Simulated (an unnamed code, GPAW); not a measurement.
# C2 in line between two Pd chains: relaxation, then transmission at several levels, part 2 of 4

Aim: the conductance of C2 in line between two Pd chains after relaxation, and whether geometry, basis or functional moves it most.

GPAW 26.7.0 and the unnamed code; unnamed-code plane waves; relaxation of the junction with the lead ends held; PAW set soft_1 (the session's first sound run).

So far. Step 2 (Relaxing the atoms): The relaxation lowered the energy of the cell by 0.330 eV.

## (3) Plane-wave reference (PBE)

A plane-wave run comes first: its basis does not favour the atoms, so it serves as the reference for the orbital bases.

This step: unnamed-code plane waves; Landauer transmission by layers, zero bias; PAW set soft_1 (unnamed code).

input.yaml reads:

```yaml
crystal:
  lattice:
    - [9.0, 0.0, 0.0]
    - [0.0, 9.0, 0.0]
    - [0.0, 0.0, 42.457]
  atoms:
    - { symbol: Pd, position: [0.5, 0.5, 0.0294415526] }
    - { symbol: Pd, position: [0.5, 0.5, 0.0883246579] }
    - { symbol: Pd, position: [0.5, 0.5, 0.1472077631] }
    - { symbol: Pd, position: [0.5, 0.5, 0.2060908684] }
    - { symbol: Pd, position: [0.5, 0.5, 0.2649739737] }
    - { symbol: Pd, position: [0.5, 0.5, 0.3238570789] }
    - { symbol: Pd, position: [0.4962995098, 0.4694223896, 0.3845622388] }
    - { symbol: Pd, position: [0.510145135, 0.5662526021, 0.4421997902] }
    - { symbol: C, position: [0.502317152, 0.5115038743, 0.485181616] }
    - { symbol: C, position: [0.4980552087, 0.4880114447, 0.5150604457] }
    - { symbol: Pd, position: [0.4854005612, 0.4333640025, 0.5579764671] }
    - { symbol: Pd, position: [0.5075797084, 0.5297732113, 0.6155043425] }
    - { symbol: Pd, position: [0.5, 0.5, 0.6761429211] }
    - { symbol: Pd, position: [0.5, 0.5, 0.7350260263] }
    - { symbol: Pd, position: [0.5, 0.5, 0.7939091316] }
    - { symbol: Pd, position: [0.5, 0.5, 0.8527922369] }
    - { symbol: Pd, position: [0.5, 0.5, 0.9116753421] }
    - { symbol: Pd, position: [0.5, 0.5, 0.9705584474] }
kpoints:
  mp_grid: { grid: [1, 1, 2] }
hamiltonian:
  xc: pbe
  pseudopotentials: { kind: paw, paw: { folder: soft_1 } }
scf:
  occupations: { method: fermi_dirac, width: 0.1 }
output:
  transmission:
    leads: [[0, 1]]
    e_range: [-2, 2]
    de: 0.025
    kmesh: [1, 1]
    reduced_basis: true
  write_potential: true
  write_density: true
  volumetric_format: npy
  elf: true
```

Started as:

```sh
$ dft run input.yaml --threads 4 --pin off --max-ram 8192MiB --backend cpu --events-out ev --progress --plain --runs-dir out
```

Numbers of over 12 decimals in the logs are rounded to 6 here.

The log of the run:

```text
[...]
Crystal: 18 atoms, lattice volume = 3439.017 Å³
Basis set: ecut = 420 eV, 67217 PW (Γ)
Bands: 178, of which v1, the nominal top of the filled ones, is band 148 counted from 1 (147 counted from 0)
Symmetry: 1 space group operations
[...]
k-points: 2
[...]
SCF iter   1: F=—  HF=-112051.025366 eV  |F-HF|=—  |Δ(HF+E_count)|=         —  Δρ=5.26e-2  dr2=2.01e2  ethr=3.10e-3  ⟨swp⟩=10.0  Hψ=1762  notcnv=0
[...]
SCF iter  17: F=-112025.498166 eV  HF=-112025.498166 eV  |F-HF|=5.69e-8  |Δ(HF+E_count)|=   1.09e-8  Δρ=9.56e-7  dr2=7.13e-8  ethr=3.38e-11  ⟨swp⟩=22.0  Hψ=1427  notcnv=0
SCF 1 converged in 17 iterations: F = -112025.498166 eV  dr2 = 7.13e-8
[...]
transmission: 54 of 324 steps passed
transmission: 108 of 324 steps passed
[...]
transmission: 324 of 324 steps passed
WARN: The output density's exchange-correlation potential varies sharply where the density is thin. Do not read a vacuum level from v_tot or v_xc, or from such a field of the output density. On a cell that repeats whose density bears no net charge and no dipole along the vacuum's axis use v_es (v_loc + v_h of the components); under efield.dipole_correction with no amplitude use v_es + v_field, which holds any externa [...]
SCF converged after 17 iterations
Free energy (F): -112025.498166 eV
[...]
Internal energy: -112023.798604 eV  (E = F + TS)
E sigma→0 (E₀):  -112024.648385 eV
Entropy (-TS):   -1.699562 eV (-94.420 meV/atom)
Fermi energy:    -3.600363 eV
[...]
--- Band table (eV) ---
  k-point 0: bands = [... 144 lower, -3.7533, -3.7363, -3.6635, -3.5855, -3.5510, -3.5321, -3.5079, -3.5004, ... 26 higher]
  k-point 1: bands = [... 144 lower, -3.6593, -3.6421, -3.6312, -3.6253, -3.6163, -3.6161, -3.5225, -3.4828, ... 26 higher]
--- Transmission ---
  basis      : 717 plane waves across, 54 finite elements along
  points     : 1, standing for a mesh of 1 x 1
  filling    : by the input's occupations and mesh, since the crystals that have channels conduct as metals do. If one of these is a semiconductor, that mesh has misplaced its level
  energies   : 161 from -2.000000 to 2.000000 eV about the Fermi level, 0.025000 eV apart; the leads are filled to 0.000000 eV, and channels, transmission and decay are at 0.000000 eV
  crystal 0  : Pd1, at the sites [0, 1], period 2.5000 Å, over 30.00 Å; its Hamiltonian steps by up to 1.2 meV
    offset         : up to 0.0000 Å between an atom of the period and one for which it stands
    filled         : 10.9 meV under the level at which it is neutral
    channels       : 4.000000e0 a spin
    conductance    : 3.8153e14 S/m² at 300 K; may be off by some 0.0 % by where its bands' edges are placed, 0.1 % from the distance to neutral
  junction   : crystal 0 to crystal 0, 0.70 to 40.66 Å
    transmission   : 2.443171e0 a spin
    error estimate : 6.985475e-4 a spin from the reduction of the transverse basis, at the most 6.310669e-3 at -1.625000 eV
    conductance    : 2.2507e14 S/m² at 300 K (2.2509e14 on every other energy)
    error estimate : 0.0 % from the energy spacing and 0.1 % from band edges of the leads and from resonances (wavevectors taken as independent; lower de), 0.0 % from the reduction of the transverse basis, 0.6 % from the steps of its leads' Hamiltonians or their offsets (lay more layers), 2.8 % from the distance to neutral
    resistance     : 1.8203e-3 Ω µm² beyond half of each lead's own
```

Run time: 2.1 min. Hardware: 4 threads of Arm Neoverse V2, shared host; peak memory 5.2 GiB; 6.4 min of CPU time.

This step gave:

```
free energy                                             : -112025.4982 eV
lead level                                              : 0 eV from the Fermi level
transmission at the Fermi level (one spin)              : 2.443
open channels of the lead at the Fermi level (one spin) : 4
step of the potential along the lead                    : 1.2 meV
offset of the lead                                      : 0 Å
filling of the lead less its bulk value, in size        : 10.9 meV
conductance                                             : 2.353 G₀
```

One spin. Transmission, zone mean against energy, zero at the Fermi level:

```
energy (eV)  transmission, zone mean
     -2.000                     1.14
     -1.800                     1.26
     -1.600                     1.59
     -1.425                     1.79
     -1.400                     1.78
     -1.200                     1.18
     -1.000                    0.540
     -0.825                     1.79
     -0.800                     1.77
     -0.600                     2.01
     -0.400                     1.76
     -0.200                     2.40
     -0.100                     2.63
      0.000                     2.44
      0.200                    0.325
      0.400                    0.204
      0.600                    0.137
      0.800                    0.103
      1.000                   0.0845
      1.200                   0.0751
      1.400                   0.0706
      1.600                   0.0693
      1.800                   0.0703
      2.000                   0.0732
```

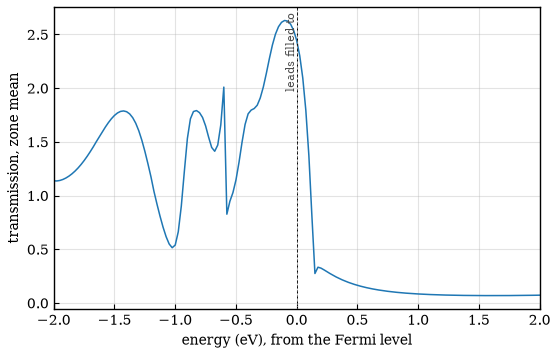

Transmission, zone mean, plotted against energy.

One spin. The open channels, zone mean by energy, zero at the Fermi level:

```
energy (eV)  open channels, zone mean
     -2.000                         3
     -1.800                         3
     -1.600                         3
     -1.400                         3
     -1.200                         3
     -1.000                         5
     -0.800                         5
     -0.600                         5
     -0.400                         4
     -0.200                         4
      0.000                         4
      0.200                         1
      0.400                         1
      0.600                         1
      0.800                         1
      1.000                         1
      1.200                         1
      1.400                         1
      1.600                         1
      1.800                         1
      2.000                         1
```

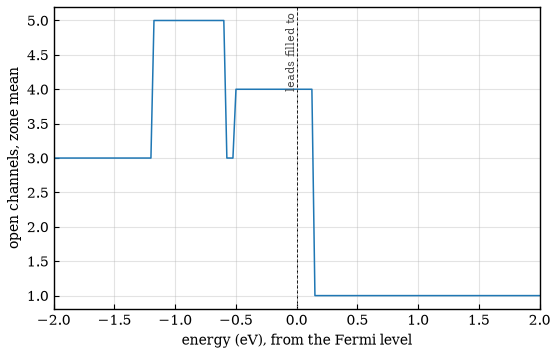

Open channels, zone mean, plotted against energy.

Crystal 0, spin -, k parallel (0, 0); distinct values, listed up to 1.5 1/Å. Table of Im kz of the slowest decaying states by energy, zero at the Fermi level:

```
energy (eV)  decay 1 (Å⁻¹)  decay 2 (Å⁻¹)  decay 3 (Å⁻¹)  decay 4 (Å⁻¹)
     -2.000          0.728          0.818          0.819           1.35
     -1.500          0.542          0.543          0.595           1.30
     -1.000          0.418           1.25           1.26           1.37
     -0.500          0.266          0.266           1.20           1.21
      0.000          0.656          0.656           1.15           1.15
      0.500          0.205          0.205          0.266          0.825
      1.000          0.289          0.289          0.411          0.933
      1.500          0.324          0.324          0.509          0.957
      2.000          0.327          0.327          0.582          0.884
```

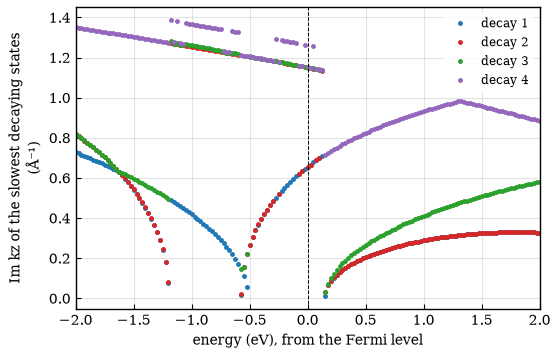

Im kz of the slowest decaying states against energy.

Crystal 0, spin -, k parallel (0, 0). The Re kz of states that move upwards by energy, zero at the Fermi level:

```
energy (eV)  channel 1 (Å⁻¹)  channel 2 (Å⁻¹)  channel 3 (Å⁻¹)  channel 4 (Å⁻¹)  channel 5 (Å⁻¹)
    -2.0000           -0.781           -0.781            0.603                -                -
    -1.7500           -0.694           -0.694            0.646                -                -
    -1.5000           -0.616           -0.616            0.689                -                -
    -1.2500           -0.542           -0.542            0.735                -                -
    -1.0000           -0.470           -0.470            0.486            0.486            0.783
    -0.7500           -0.399           -0.399            0.818            0.818            0.837
    -0.5000           -0.325           -0.325           0.0766            0.899                -
    -0.2500           -0.244           -0.244            0.308            0.975                -
     0.0000           -0.141           -0.141            0.425             1.08                -
     0.2500            0.513                -                -                -                -
     0.5000            0.584                -                -                -                -
     0.7500            0.644                -                -                -                -
     1.0000            0.695                -                -                -                -
     1.2500            0.740                -                -                -                -
     1.5000            0.781                -                -                -                -
     1.7500            0.818                -                -                -                -
     2.0000            0.853                -                -                -                -
```

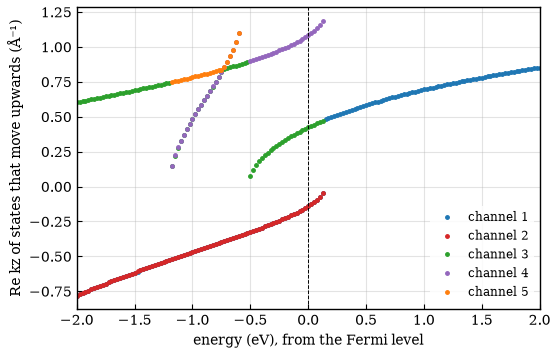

Re kz of states that move upwards against energy.

The electrostatic potential energy of an electron (with the applied field's), less the Fermi level, planar mean oscillates, so the rows of the table below give means over windows of 2.51 Å about each position, cut where the curve ends. Its first 14 maxima inside the range that stand out by 2 % of the span (Å: eV): 2.5: 5.04, 5.0: 5.04, 7.5: 5.04, 10.0: 5.04, 12.5: 5.05, 15.0: 5.07, 17.5: 5.03, 19.9: 5.42, 21.2: 5.44, 22.6: 5.41, 24.9: 5.03, 27.4: 5.07, 29.9: 5.05, 32.4: 5.04. Its first 14 minima: 1.2: 3.38, 3.7: 3.38, 6.2: 3.37, 8.7: 3.37, 11.2: 3.37, 13.7: 3.36, 16.4: 3.37, 18.7: 3.63, 20.6: 4.83, 21.8: 4.83, 23.7: 3.63, 26.1: 3.38, 28.7: 3.37, 31.3: 3.37.

Electrostatic potential energy of an electron (with the applied field's), less the Fermi level, planar mean against z; means over each step:

```
z (Å)  electrostatic potential energy of an electron (with the applied field's), less the Fermi level, planar mean (eV)
 1.25                                                                                                              4.26
 3.76                                                                                                              4.27
 6.27                                                                                                              4.27
 8.79                                                                                                              4.27
11.29                                                                                                              4.27
13.80                                                                                                              4.27
16.31                                                                                                              4.27
18.82                                                                                                              4.51
21.33                                                                                                              5.09
23.84                                                                                                              4.48
26.35                                                                                                              4.28
28.86                                                                                                              4.27
31.37                                                                                                              4.27
33.88                                                                                                              4.27
36.40                                                                                                              4.27
38.91                                                                                                              4.27
41.41                                                                                                              4.14
```

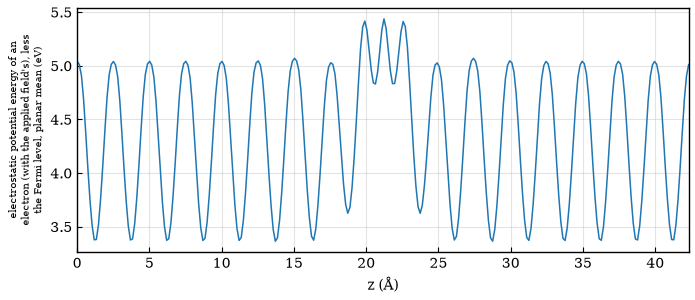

Electrostatic potential energy of an electron (with the applied field's), less the Fermi level, planar mean against z.

The valence density, planar mean oscillates, so the rows of the table below give means over windows of 2.51 Å about each position, cut where the curve ends. Its first 14 maxima inside the range that stand out by 2 % of the span (Å: e/Å³): 1.2: 0.213, 3.7: 0.214, 6.2: 0.214, 8.7: 0.215, 11.2: 0.215, 13.7: 0.215, 16.4: 0.215, 18.7: 0.215, 21.5: 0.0407, 23.7: 0.216, 26.1: 0.215, 28.7: 0.215, 31.3: 0.215, 33.8: 0.215. Its first 14 minima: 2.5: 0.0148, 5.0: 0.0148, 7.5: 0.0149, 10.0: 0.0149, 12.5: 0.0149, 15.0: 0.0132, 17.5: 0.0143, 19.8: 0.0274, 22.7: 0.0274, 24.9: 0.0143, 27.4: 0.0133, 29.9: 0.0149, 32.4: 0.0149, 34.9: 0.0149.

The valence density, planar mean by z; means over each step:

```
z (Å)  valence density, planar mean (e/Å³)
 1.25                               0.0886
 3.76                               0.0886
 6.27                               0.0886
 8.79                               0.0886
11.29                               0.0886
13.80                               0.0883
16.31                               0.0884
18.82                               0.0906
21.33                               0.0376
23.84                               0.0896
26.35                               0.0883
28.86                               0.0885
31.37                               0.0886
33.88                               0.0886
36.40                               0.0886
38.91                               0.0886
41.41                                0.101
```

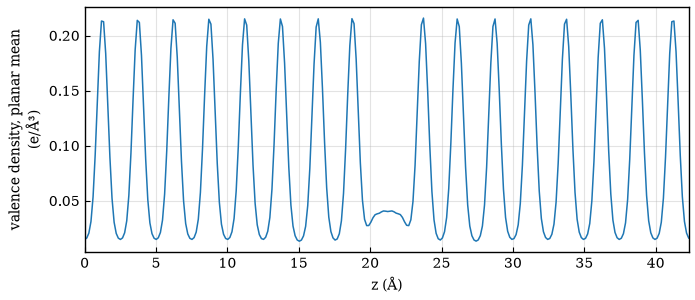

Valence density, planar mean, plotted against z.

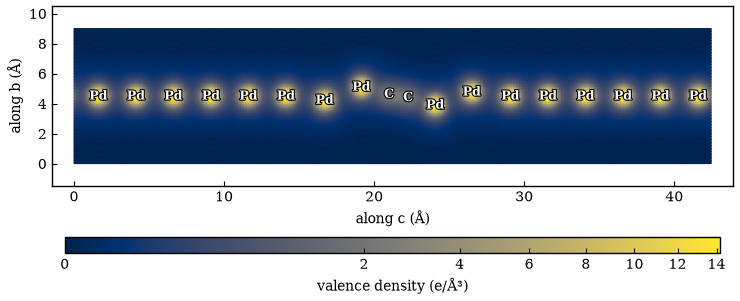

Valence density in the cb plane at fractional x = 0.496, with atoms of Pd and C within 0.2 Å of it. It is the smooth field of the valence electrons, not physical close to the nuclei. The colour scale is stretched toward low values.

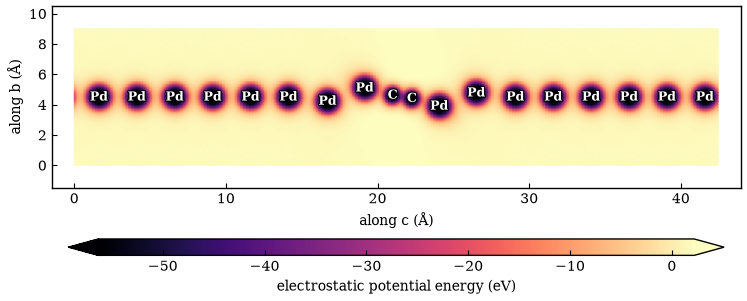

Electrostatic potential energy in the cb plane at fractional x = 0.496, with atoms of Pd and C within 0.2 Å of it. With pseudopotentials it is smooth inside the atoms' cores, unlike the true potential.

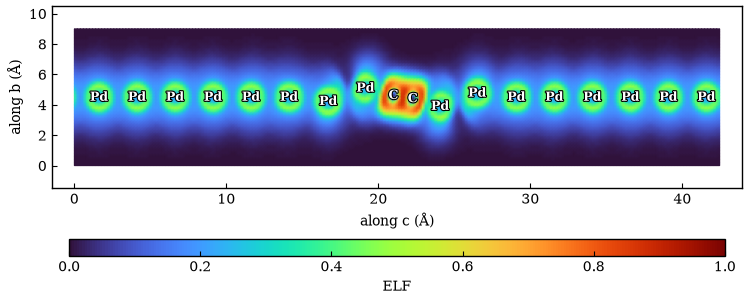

ELF in the cb plane at fractional x = 0.496, with atoms of Pd and C within 0.2 Å of it. It is the smooth field of the valence electrons, not physical close to the nuclei.

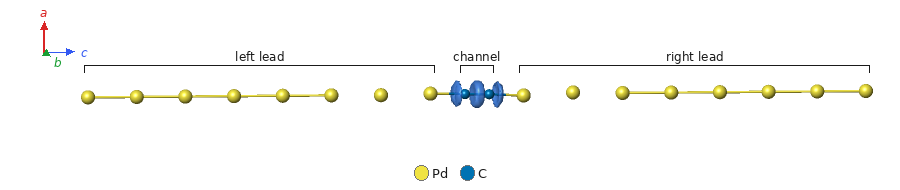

Surface of ELF = 0.79.

T at the Fermi level is 2.44 of 4 open channels a spin.

[end of part 2 of 4]

[Logs are printed without paths, hosts, clocks, repeated set-up lines and the standing remarks that a program may print on its own settings, such as how far it seeks lower states.]

[Hosts, paths, dates, database ids (printed as entryN), source tags and the programs' standing remarks are cut or masked in the printed files.]
